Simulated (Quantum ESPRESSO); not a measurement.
# KCaCl3 (Cm): the Cl K absorption edge

Aim: the near-edge shape at the Cl K edge of KCaCl3 (Cm), and what the core hole does to it.

Calculated with Quantum ESPRESSO 7.5; X-ray absorption near-edge structure, plane-wave PAW LDA, one-electron final states by a Lanczos continued fraction.

### 1. Set-up

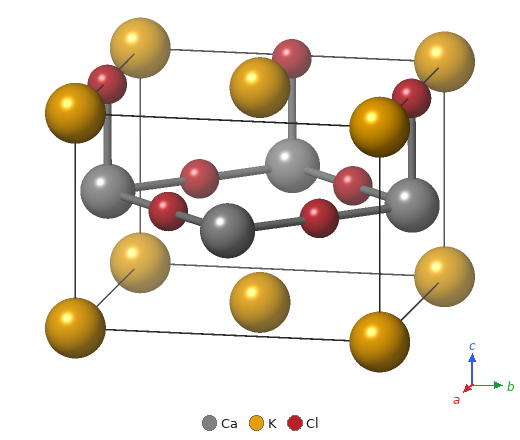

The cell as given, slightly off an axis (calcium grey, potassium orange, chlorine red). This picture shows the conventional cell, with its axes. Some periodic images of atoms are drawn too.

### 2. The field without a hole

A plain self-consistent run shows whether there is a gap, which decides the set-up of the core-hole run.

The PAW data sets are made with ld1.x, with reconstruction data.

File scf.in:

```
&control
   calculation='scf', prefix='x', pseudo_dir='../pp', outdir='tmp', tprnfor=.true.
/
&system
   ibrav=0, nat=5, ntyp=5, nbnd=24
   ecutwfc=51, ecutrho=310
   occupations='smearing', smearing='mv', degauss=0.015
/
&electrons
   conv_thr=5.0e-08, electron_maxstep=120
   mixing_beta=0.5
/
ATOMIC_SPECIES
Ca 1.0 Ca.lda-spn-kjpaw.UPF
K 1.0 K.lda-spn-kjpaw.UPF
Cl3 1.0 Cl.lda-nl-kjpaw.UPF
Cl4 1.0 Cl.lda-nl-kjpaw.UPF
Cl 1.0 Cl.lda-nl-kjpaw.UPF
CELL_PARAMETERS angstrom
  3.82286500 -3.82431400 0.00000000
  3.82286500 3.82431400 0.00000000
  -0.00052800 0.00000000 5.40651700
ATOMIC_POSITIONS crystal
Ca   0.49789400 0.49789400 0.48521300
K    0.99804700 0.99804700 0.99998500
Cl3  0.99942100 0.49552300 0.48277600
Cl4  0.50728900 0.50728900 0.98514100
Cl   0.49552300 0.99942100 0.48277600
K_POINTS automatic
5 5 5 0 0 0
```

Launch:

```console
$ OMP_NUM_THREADS=1 mpirun --oversubscribe --bind-to none -np 4 pw.x -nk 4 -in scf.in > scf.out
```

What it wrote:

```text
     [... banner and references ...]
G-vector sticks info
     --------------------

     Using Slab Decomposition

     bravais-lattice index     =            0
     lattice parameter (alat)  =      10.2185  a.u.
     unit-cell volume          =    1066.8090 (a.u.)^3
     number of atoms/cell      =            5
     number of atomic types    =            5
     number of electrons       =        40.00
     number of Kohn-Sham states=           24
     kinetic-energy cutoff     =      51.0000  Ry
     charge density cutoff     =     310.0000  Ry
     scf convergence threshold =      5.0E-08
     mixing beta               =       0.5000
     number of iterations used =            8  plain     mixing
     Exchange-correlation= SLA  PZ   NOGX NOGC
                           (   1   1   0   0   0   0   0)

     celldm(1)=  10.218453  celldm(2)=   0.000000  celldm(3)=   0.000000
     celldm(4)=   0.000000  celldm(5)=   0.000000  celldm(6)=   0.000000

     crystal axes: (cart. coord. in units of alat)
               a(1) = (   0.706973  -0.707241   0.000000 )
               a(2) = (   0.706973   0.707241   0.000000 )
               a(3) = (  -0.000098   0.000000   0.999842 )

     reciprocal axes: (cart. coord. in units 2 pi/alat)
               b(1) = (  0.707241 -0.706973  0.000069 )
               b(2) = (  0.707241  0.706973  0.000069 )
               b(3) = ( -0.000000  0.000000  1.000158 )

     PseudoPot. #1 for Ca:     Pseudo is Projector augmented-wave + core cor, Zval = 10.0

     ../pp/K.lda-spn-kjpaw.UPF
     Pseudo is Projector augmented-wave + core cor, Zval =  9.0
     Shape of augmentation charge: PSQ
     Using radial grid of 1165 points,  6 beta functions with:
                l(1) =   0
                l(2) =   0
                l(3) =   1
                l(4) =   1
                l(5) =   2
                l(6) =   2
     Q(r) pseudized with 0 coefficients

     PseudoPot. #3 for Cl:     Pseudo is Projector augmented-wave + core cor, Zval =  7.0

     PseudoPot. #4 for Cl:     Pseudo is Projector augmented-wave + core cor, Zval =  7.0

     PseudoPot. #5 for Cl:     Pseudo is Projector augmented-wave + core cor, Zval =  7.0

     atomic species   valence    mass     pseudopotential
     Ca               10.00     1.00000     Ca( 1.00)
     K                 9.00     1.00000     K ( 1.00)
     Cl3               7.00     1.00000     Cl( 1.00)
     Cl4               7.00     1.00000     Cl( 1.00)
     Cl                7.00     1.00000     Cl( 1.00)

     No symmetry found

   Cartesian axes

     site n.     atom                  positions (alat units)
         1        Ca     tau(   1) = (   0.7039476   0.0000000   0.4851363  )
         2        K      tau(   2) = (   1.4110865   0.0000000   0.9998268  )
         3        Cl3    tau(   3) = (   1.0568376  -0.3563772   0.4826996  )
         4        Cl4    tau(   4) = (   0.7171828   0.0000000   0.9849852  )
         5        Cl     tau(   5) = (   1.0568376   0.3563772   0.4826996  )

     number of k points=    63  Marzari-Vanderbilt smearing, width (Ry)=  0.0150
                       cart. coord. in units 2pi/alat
        k(    1) = (   0.0000000   0.0000000   0.0000000), wk =   0.0160000
        k(    2) = (   0.0000000   0.0000000   0.2000316), wk =   0.0320000
        k(    3) = (   0.0000000   0.0000000   0.4000633), wk =   0.0320000
        k(    4) = (   0.1414482   0.1413946   0.0000138), wk =   0.0320000
        k(    5) = (   0.1414482   0.1413946   0.2000455), wk =   0.0320000
[...]
k(   61) = (  -0.0000000  -0.2827891  -0.4000633), wk =   0.0320000
        k(   62) = (  -0.0000000  -0.5655783  -0.2000316), wk =   0.0320000
        k(   63) = (  -0.0000000  -0.5655783  -0.4000633), wk =   0.0320000

     Dense  grid:    98313 G-vectors     FFT dimensions: (  60,  60,  60)

     Smooth grid:    52515 G-vectors     FFT dimensions: (  48,  48,  48)

[...]
k =-0.1414-0.4242-0.0000 (  6582 PWs)   bands (ev):

[...]
k =-0.1414-0.4242 0.2000 (  6563 PWs)   bands (ev):

[...]
k =-0.1414-0.4242 0.4000 (  6531 PWs)   bands (ev):

[...]
k =-0.1414-0.4242-0.4001 (  6531 PWs)   bands (ev):

[...]
k =-0.1414-0.4242-0.2000 (  6562 PWs)   bands (ev):

[...]
k = 0.0000-0.2828 0.0000 (  6565 PWs)   bands (ev):

[...]
k = 0.0000-0.2828 0.2000 (  6577 PWs)   bands (ev):

[...]
k = 0.5658-0.0000-0.4000 (  6564 PWs)   bands (ev):

[...]
k = 0.5658-0.0000-0.2000 (  6531 PWs)   bands (ev):

[...]
k =-0.0000-0.5656 0.4001 (  6563 PWs)   bands (ev):

[...]
k =-0.1414 0.1414-0.0000 (  6580 PWs)   bands (ev):

[...]
k =-0.1414 0.1414-0.2000 (  6568 PWs)   bands (ev):

[...]
k =-0.1414 0.1414-0.4001 (  6582 PWs)   bands (ev):

[...]
k =-0.1414 0.1414 0.4000 (  6582 PWs)   bands (ev):

[...]
k =-0.1414 0.1414 0.2000 (  6568 PWs)   bands (ev):

[...]
k =-0.2829 0.2828-0.0000 (  6540 PWs)   bands (ev):

[...]
k =-0.2829 0.2828-0.2001 (  6582 PWs)   bands (ev):

[...]
k =-0.2829 0.2828-0.4001 (  6556 PWs)   bands (ev):

[...]
k =-0.2829 0.2828 0.4000 (  6556 PWs)   bands (ev):

[...]
k =-0.2829 0.2828 0.2000 (  6582 PWs)   bands (ev):

[...]
k =-0.4243 0.1414-0.0000 (  6582 PWs)   bands (ev):

[...]
k =-0.4243 0.1414-0.2001 (  6560 PWs)   bands (ev):

[...]
k =-0.4243 0.1414-0.4001 (  6531 PWs)   bands (ev):

[...]
k =-0.4243 0.1414 0.4000 (  6531 PWs)   bands (ev):

[...]
k =-0.4243 0.1414 0.2000 (  6562 PWs)   bands (ev):

[...]
k = 0.1414-0.4242 0.0000 (  6582 PWs)   bands (ev):

[...]
k = 0.1414-0.4242-0.2000 (  6563 PWs)   bands (ev):

[...]
k = 0.1414-0.4242-0.4000 (  6531 PWs)   bands (ev):

[...]
k = 0.1414-0.4242 0.4001 (  6531 PWs)   bands (ev):

[...]
k = 0.1414-0.4242 0.2000 (  6562 PWs)   bands (ev):

[...]
k =-0.0000-0.2828-0.2000 (  6577 PWs)   bands (ev):

[...]
k =-0.0000-0.2828-0.4001 (  6562 PWs)   bands (ev):

[...]
k =-0.0000-0.5656-0.2000 (  6531 PWs)   bands (ev):

[...]
k =-0.0000-0.5656-0.4001 (  6563 PWs)   bands (ev):

   -36.9004 -27.1693 -18.2342 -18.2339 -18.2333 -11.5654 -11.5284 -11.5190
   -10.8206 -10.8183 -10.8128  -1.7016  -0.7452  -0.7116  -0.7024  -0.5341
    -0.5000   0.7685   0.7740   0.8079   7.0099   7.5404   7.7909   7.8326

     the Fermi energy is     3.7716 ev

!    total energy              =    -470.77405016 Ry
     total all-electron energy =     -5320.728345 Ry
     estimated scf accuracy    <       0.00000001 Ry
     smearing contrib. (-TS)   =      -0.00000000 Ry
     internal energy E=F+TS    =    -470.77405016 Ry

     The total energy is F=E-TS. E is the sum of the following terms:
     one-electron contribution =     -87.18453079 Ry
     hartree contribution      =      57.00035526 Ry
     xc contribution           =     -43.54256663 Ry
     ewald contribution        =    -147.42979190 Ry
     one-center paw contrib.   =    -249.61751609 Ry

     convergence has been achieved in   9 iterations

     Forces acting on atoms (cartesian axes, Ry/au):

     atom    1 type  1   force =     0.00190421   -0.00000116    0.00034017
     atom    2 type  2   force =    -0.00064490   -0.00000018    0.00146032
     atom    3 type  3   force =    -0.00040905    0.00045744   -0.00087572
     atom    4 type  4   force =    -0.00044252   -0.00000134   -0.00004975
     atom    5 type  5   force =    -0.00040774   -0.00045476   -0.00087502

     Total force =     0.002962     Total SCF correction =     0.000015

     XML data file, charge density, pseudopotentials, collected wavefunctions

=------------------------------------------------------------------------------=
   JOB DONE.
=------------------------------------------------------------------------------=
```

Elapsed: 34 s, on 4 MPI ranks of AMD EPYC 9R14 (Zen 4), shared host; peak memory 0.24 GiB.

Absorbing atoms carry a label of their own (element plus a letter or digit), as the spectrum program needs them as separate species.

The mesh shows a gap of 4.39 eV, so the hole is first treated in a charged cell, without the excited electron.

### 3. Spectrum without a core hole, Cl atom 3

Without a hole the spectrum is the empty density of states of the right symmetry on the absorber, weighted by matrix elements. It needs only the small cell and serves as the baseline.

The absorber has 1 Ca at 2.70 Å and 1 Ca at 2.71 Å (linear, site symmetry 1).

File xspectra.in:

```
&input_xspectra
   calculation='xanes_dipole', edge='K'
   prefix='x', outdir='tmp', xiabs=3, xe0=3.005
   xonly_plot=.false., x_save_file='xanes.sav'
   xniter=3000, xcheck_conv=20, xerror=0.005
   xcoordcrys=.false., xepsilon(1)=1, xepsilon(2)=0, xepsilon(3)=0
/
&plot
   xnepoint=413, xemin=-10, xemax=45, terminator=.true., cut_occ_states=.true.
   xgamma=0.4
/
&pseudos
   filecore='../Cl.wfc'
/
&cut_occ
   cut_desmooth=0.1, cut_stepl=0.05, cut_stepu=0.05, cut_ierror=1e-5
/
4 4 4 0 0 0
```

Launch:

```console
$ OMP_NUM_THREADS=1 mpirun --oversubscribe --bind-to none -np 4 xspectra.x -nk 4 -in xspectra.in > xspectra.out
```

What it wrote:

```text
     [... banner and references ...]
Reading input_file

     calculation: xanes_dipole

     xepsilon  [cartesian coordinates]:   1.000000   0.000000   0.000000

     xonly_plot: FALSE
        => complete calculation: Lanczos + spectrum plot

     filecore (core-wavefunction file): ../Cl.wfc

     main plot parameters:
        cut_occ_states: TRUE
        gamma_mode:  constant
        -> using xgamma [eV]:  0.40
        xemin [eV]: -10.00
        xemax [eV]:  45.00
        xnepoint:  413
        xe0 [eV]:   3.005000 (energy zero read in input file)

[...]
Results of STEP 1 successfully written in x_save_file
     x_save_file name:
     ->  xanes.sav
     x_save_file version:  2

     ... End STEP 1 ...

     ... Begin STEP 2 ...

     The spectrum is calculated using the following parameters:
        xe0 [eV]:    3.0050
        the occupied states are elimintate from the spectrum
        xemin [eV]: -10.00
        xemax [eV]:  45.00
        xnepoint:  413
        constant broadening parameter [eV]:    0.400
        Core level energy [eV]:  -2822.
         (from electron binding energy of neutral atoms in X-ray data booklet)

     Cross-section successfully written in xanes.dat

     ... End STEP 2 ...

                                END JOB XSpectra
```

It took 50 s on 4 MPI ranks; peak memory 0.15 GiB; 3.3 min of CPU time.

The Cl K spectrum, Cl atom 3, no core hole (energy from the lowest empty level; intensity scaled to a mean of 1 over the first 20 eV; the points at xe0, where the cut of filled states can leave a spike, are interpolated; polarised curves are means over the symmetry-equivalent atoms):

| E (eV) | isotropic | ε ∥ x | ε ∥ z |
| --- | --- | --- | --- |
| -2.0 | 0.04 | 0.04 | 0.05 |
| -0.5 | 0.08 | 0.08 | 0.10 |
| 1.0 | 0.35 | 0.30 | 0.45 |
| 2.5 | 1.12 | 0.93 | 1.50 |
| 4.0 | 1.36 | 1.43 | 1.24 |
| 5.5 | 1.56 | 1.68 | 1.33 |
| 7.0 | 1.29 | 1.74 | 0.37 |
| 8.5 | 0.64 | 0.72 | 0.48 |
| 10.0 | 1.22 | 1.16 | 1.36 |
| 11.5 | 0.78 | 0.71 | 0.91 |
| 13.0 | 0.53 | 0.51 | 0.56 |
| 14.5 | 1.19 | 1.13 | 1.32 |
| 16.0 | 1.51 | 1.50 | 1.53 |
| 17.5 | 1.03 | 1.02 | 1.06 |
| 19.0 | 0.92 | 0.89 | 0.96 |
| 20.5 | 0.84 | 0.86 | 0.81 |
| 22.0 | 0.87 | 0.92 | 0.78 |
| 23.5 | 0.88 | 0.90 | 0.85 |
| 25.0 | 1.03 | 1.01 | 1.07 |
| 26.5 | 1.12 | 1.21 | 0.95 |
| 28.0 | 1.41 | 1.53 | 1.18 |
| 29.5 | 1.20 | 1.25 | 1.10 |
| 31.0 | 1.06 | 1.03 | 1.11 |

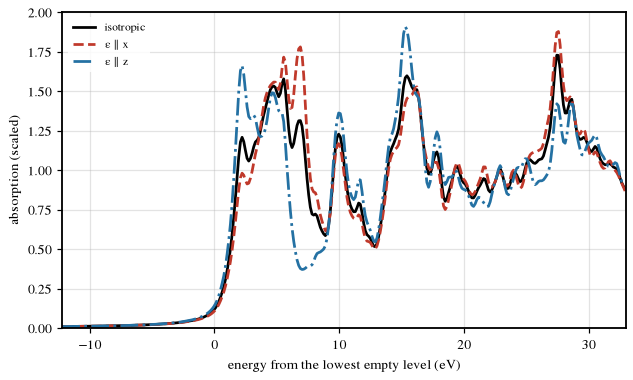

The Cl K edge, Cl atom 3, no core hole: main maxima at 4.8, 5.6 and 15.4 eV.

Main maxima below 24 eV (height): 2.2 eV (1.21), 4.8 eV (1.53), 5.6 eV (1.58), 6.9 eV (1.31), 10.0 eV (1.23) and 15.4 eV (1.60). A K edge sees empty p states on the absorber.

### 4. Another broadening

The final state's lifetime shortens with energy, so measured features broaden above the edge; the saved Lanczos coefficients are redrawn with a width that grows.

File xspectra_plot.in:

```
&input_xspectra
   calculation='xanes_dipole', edge='K'
   prefix='x', outdir='tmp', xiabs=3, xe0=3.005
   xonly_plot=.true., x_save_file='xanes.sav'
   xniter=3000, xcheck_conv=20, xerror=0.005
   xcoordcrys=.false., xepsilon(1)=1, xepsilon(2)=0, xepsilon(3)=0
/
&plot
   xnepoint=413, xemin=-10, xemax=45, terminator=.true., cut_occ_states=.true.
   gamma_mode='variable', gamma_energy(1)=4, gamma_energy(2)=25, gamma_value(1)=0.32, gamma_value(2)=2.5
/
&pseudos
   filecore='../Cl.wfc'
/
&cut_occ
   cut_desmooth=0.1, cut_stepl=0.05, cut_stepu=0.05, cut_ierror=1e-5
/
4 4 4 0 0 0
```

Launch:

```console
$ OMP_NUM_THREADS=1 xspectra.x -in xspectra_plot.in > xspectra_plot.out
```

What it wrote:

```text
     [... banner and references ...]
Reading input_file
     -------------------------------------------------------------------------

     calculation: xanes_dipole

     xonly_plot: TRUE
        => only the spectrum plot

     main plot parameters:
        cut_occ_states: TRUE
        gamma_mode:  variable
        -> first, constant up to point ( 4.00, 0.32) [eV]
        -> then, linear up to point (25.00, 2.50) [eV]
        -> finally, constant up to xemax
        xemin [eV]: -10.00
        xemax [eV]:  45.00
        xnepoint:  413
[...]
xemin [eV]: -10.00
        xemax [eV]:  45.00
        xnepoint:  413
        energy-dependent broadening parameter:
         -> first, constant up to point ( 4.00, 0.32) [eV]
         -> then, linear up to point (25.00, 2.50) [eV]
         -> finally, constant up to xemax
        Core level energy [eV]:  -2822.
         (from electron binding energy of neutral atoms in X-ray data booklet)

     Cross-section successfully written in xanes.dat

     -------------------------------------------------------------------------
                                END JOB XSpectra
     -------------------------------------------------------------------------
[key lines of the parts left out:]
Fermi level [eV]:   0.8105
```

Run time: 4.1 s. Hardware: 1 MPI rank; peak memory 0.05 GiB.

With a Lorentzian half width 0.32 eV up to 4 eV, rising linearly to 2.5 eV at 25 eV (counted from xe0, 2.2 eV below the zero used here), the maxima are 2.2 eV (1.29), 4.8 eV (1.47), 10.0 eV (0.95) and 15.7 eV (1.17).

### 5. Spectrum without a core hole, Cl atom 4

This cheap baseline ignores the attraction of the hole: it shows the absorber's empty states as they are in the ground state.

The absorber has 2 Ca at 2.70 Å (linear, site symmetry m).

xspectra.in: that of step 3 with these lines changed.

```diff
@@ -2,3 +2,3 @@
    calculation='xanes_dipole', edge='K'
-   prefix='x', outdir='tmp', xiabs=3, xe0=3.005
+   prefix='x', outdir='tmp', xiabs=4, xe0=3.005
    xonly_plot=.false., x_save_file='xanes.sav'
```

Launch:

```console
$ OMP_NUM_THREADS=1 mpirun --oversubscribe --bind-to none -np 4 xspectra.x -nk 4 -in xspectra.in > xspectra.out
```

What it wrote:

```text
     [... banner and references ...]
Reading input_file

     calculation: xanes_dipole

     xepsilon  [cartesian coordinates]:   1.000000   0.000000   0.000000

     xonly_plot: FALSE
        => complete calculation: Lanczos + spectrum plot

     filecore (core-wavefunction file): ../Cl.wfc

     main plot parameters:
        cut_occ_states: TRUE
        gamma_mode:  constant
        -> using xgamma [eV]:  0.40
        xemin [eV]: -10.00
        xemax [eV]:  45.00
        xnepoint:  413
        xe0 [eV]:   3.005000 (energy zero read in input file)

[...]
Results of STEP 1 successfully written in x_save_file
     x_save_file name:
     ->  xanes.sav
     x_save_file version:  2

     ... End STEP 1 ...

     ... Begin STEP 2 ...

     The spectrum is calculated using the following parameters:
        xe0 [eV]:    3.0050
        the occupied states are elimintate from the spectrum
        xemin [eV]: -10.00
        xemax [eV]:  45.00
        xnepoint:  413
        constant broadening parameter [eV]:    0.400
        Core level energy [eV]:  -2822.
         (from electron binding energy of neutral atoms in X-ray data booklet)

     Cross-section successfully written in xanes.dat

     ... End STEP 2 ...

                                END JOB XSpectra
```

It took 48 s on 4 MPI ranks; peak memory 0.16 GiB.

The Cl K spectrum, Cl atom 4, no core hole (energy from the lowest empty level; intensity scaled to a mean of 1 over the first 20 eV; the points at xe0, where the cut of filled states can leave a spike, are interpolated; polarised curves are means over the symmetry-equivalent atoms):

| E (eV) | isotropic | ε ∥ x | ε ∥ y | ε ∥ z |
| --- | --- | --- | --- | --- |
| -2.0 | 0.04 | 0.05 | 0.05 | 0.04 |
| -0.5 | 0.08 | 0.10 | 0.10 | 0.06 |
| 1.0 | 0.35 | 0.45 | 0.45 | 0.15 |
| 2.5 | 1.12 | 1.49 | 1.49 | 0.37 |
| 4.0 | 1.37 | 1.24 | 1.24 | 1.62 |
| 5.5 | 1.56 | 1.34 | 1.33 | 2.01 |
| 7.0 | 1.29 | 0.37 | 0.37 | 3.13 |
| 8.5 | 0.64 | 0.48 | 0.48 | 0.94 |
| 10.0 | 1.23 | 1.34 | 1.38 | 0.96 |
| 11.5 | 0.78 | 0.89 | 0.89 | 0.55 |
| 13.0 | 0.54 | 0.58 | 0.56 | 0.47 |
| 14.5 | 1.20 | 1.32 | 1.32 | 0.94 |
| 16.0 | 1.51 | 1.54 | 1.54 | 1.45 |
| 17.5 | 1.03 | 1.07 | 1.07 | 0.97 |
| 19.0 | 0.92 | 0.97 | 0.97 | 0.82 |
| 20.5 | 0.84 | 0.81 | 0.80 | 0.93 |
| 22.0 | 0.87 | 0.78 | 0.77 | 1.06 |
| 23.5 | 0.88 | 0.84 | 0.84 | 0.96 |
| 25.0 | 1.04 | 1.08 | 1.08 | 0.97 |
| 26.5 | 1.11 | 0.94 | 0.94 | 1.46 |
| 28.0 | 1.41 | 1.18 | 1.18 | 1.87 |
| 29.5 | 1.20 | 1.10 | 1.11 | 1.41 |
| 31.0 | 1.08 | 1.12 | 1.14 | 0.97 |

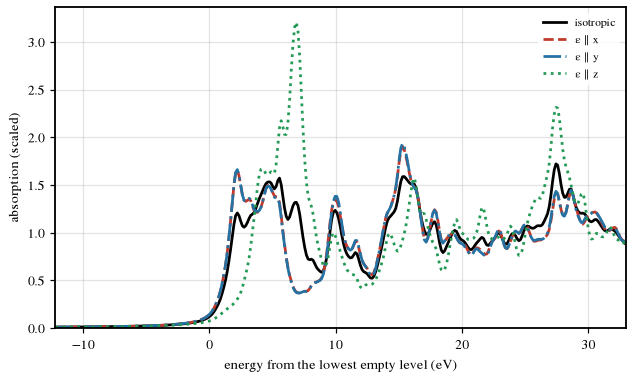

The Cl K edge, Cl atom 4, no core hole: main maxima at 4.8, 5.6 and 15.4 eV.

Main maxima below 24 eV (height): 2.2 eV (1.21), 4.8 eV (1.53), 5.6 eV (1.57), 6.9 eV (1.32), 10.0 eV (1.23) and 15.4 eV (1.59). 

### 6. Another broadening

The final state's lifetime shortens with energy, so measured features broaden above the edge; the saved Lanczos coefficients are redrawn with a width that grows.

xspectra_plot.in: that of step 4 with these lines changed.

```diff
@@ -2,3 +2,3 @@
    calculation='xanes_dipole', edge='K'
-   prefix='x', outdir='tmp', xiabs=3, xe0=3.005
+   prefix='x', outdir='tmp', xiabs=4, xe0=3.005
    xonly_plot=.true., x_save_file='xanes.sav'
```

Launch:

```console
$ OMP_NUM_THREADS=1 xspectra.x -in xspectra_plot.in > xspectra_plot.out
```

What it wrote:

```text
     [... banner and references ...]
Reading input_file
     -------------------------------------------------------------------------

     calculation: xanes_dipole

     xonly_plot: TRUE
        => only the spectrum plot

     main plot parameters:
        cut_occ_states: TRUE
        gamma_mode:  variable
        -> first, constant up to point ( 4.00, 0.32) [eV]
        -> then, linear up to point (25.00, 2.50) [eV]
        -> finally, constant up to xemax
        xemin [eV]: -10.00
        xemax [eV]:  45.00
        xnepoint:  413
[...]
xemin [eV]: -10.00
        xemax [eV]:  45.00
        xnepoint:  413
        energy-dependent broadening parameter:
         -> first, constant up to point ( 4.00, 0.32) [eV]
         -> then, linear up to point (25.00, 2.50) [eV]
         -> finally, constant up to xemax
        Core level energy [eV]:  -2822.
         (from electron binding energy of neutral atoms in X-ray data booklet)

     Cross-section successfully written in xanes.dat

     -------------------------------------------------------------------------
                                END JOB XSpectra
     -------------------------------------------------------------------------
[key lines of the parts left out:]
Fermi level [eV]:   0.8105
```

Wall time 4.1 s (1 MPI rank); peak memory 0.05 GiB.

With a Lorentzian half width 0.32 eV up to 4 eV, rising linearly to 2.5 eV at 25 eV (counted from xe0, 2.2 eV below the zero used here), the maxima are 2.2 eV (1.29), 4.6 eV (1.47), 10.0 eV (0.95) and 15.7 eV (1.17).

(Continued in part 2 of 4.)

[Banner, clock and machine lines of the logs are left out without a mark of their own.]

[Logs are printed without paths, hosts, clocks, repeated set-up lines and the standing remarks that a program may print on its own settings, such as how far it seeks lower states.]

[Hosts, paths, dates, database ids (printed as entryN), source tags and the programs' standing remarks are cut or masked in the printed files.]

[Lists of maxima count a maximum above −3 eV only where it reaches 4 % of the highest in the window and stands out from its surroundings by 2 % of it (1.5 % where it reaches 55 %); shoulders and weaker maxima are passed over, and of the rest the first, up to two pre-edge ones and the few strongest are named.]
